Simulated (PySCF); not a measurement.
## Electronic structure of C₄H₂F₃NO in real space

The calculation's input:

```
{"job": {"kind": "nmr", "xc": "PBE0", "basis": "pcSseg-1"}, "charge": 0, "multiplicity": 1}
N     -2.354009     0.864840    -1.039062
C     -1.695266     0.163409    -0.427715
C     -0.878733    -0.732337     0.363878
C      0.395223    -0.055087     0.805625
O      0.743333     0.107033     1.933468
C      1.267991     0.457510    -0.382808
F      0.848227     1.657867    -0.795447
F      1.202560    -0.372642    -1.435092
F      2.548364     0.566630    -0.039253
H     -1.440907    -1.052405     1.245416
H     -0.631359    -1.602147    -0.254973
```

Launched as:

```sh
OMP_NUM_THREADS=1 python probes_run.py task.json out
```

Geometry: GFN2-xTB.

Level of theory: PySCF, PBE0/pcSseg-1, SCF density, gas phase, non-relativistic.

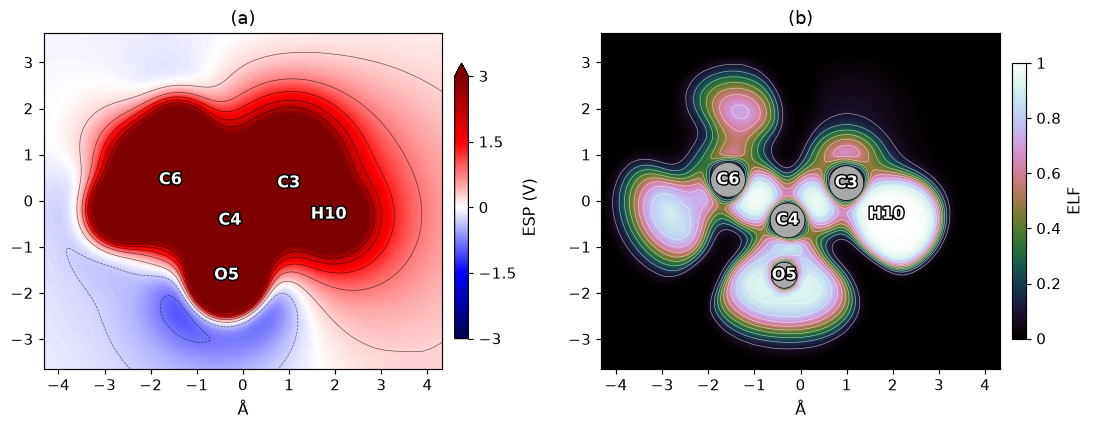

Figure 1. (a) molecular electrostatic potential; (b) ELF on the plane of atoms C3, C4 and C6. Grey discs cover the atomic cores in the ELF map.

### Read the bonding off the picture.

The section cuts through C, O and H sites. C–O (1.19 Å): the ELF peaks at about 0.85 between the atoms; a multiple bond. C–H (1.09 Å): the ELF climbs to about 1 towards the hydrogen, as it does in any bond to H; a covalent bond by its length. C–C (1.51 Å): the ELF peaks at about 0.95 between the atoms, as expected for a shared electron pair. C–C (1.56 Å): the ELF peaks at about 1 between the atoms (localised, covalent bonding). The ELF also peaks beside O5 and F9, away from the bonds: lone-pair regions. In this plane, outside the dense part of the molecule, the potential is most negative (−1.0 V) near O5.

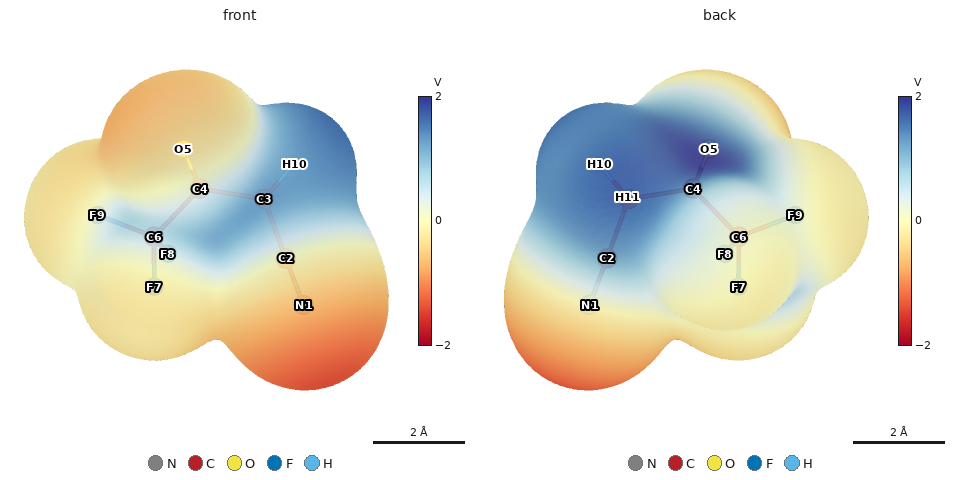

Figure 2. The molecular electrostatic potential painted on the density surface at 0.001 e/bohr³, seen from the front and from behind; red is negative and blue positive.

### Describe the electrostatic potential map.

The most negative region (about −1.4 V) lies over N1, the most positive (about +1.9 V) over C3, C4 and H11. N1 is a likely acceptor of a hydrogen bond.

The PBE0/pcSseg-1 NMR shielding run behind this (11 atoms in its input) took 27 s on one thread of Arm Neoverse V1, with a peak memory of 0.73 GiB. The host was shared with other jobs, which can slow a run.
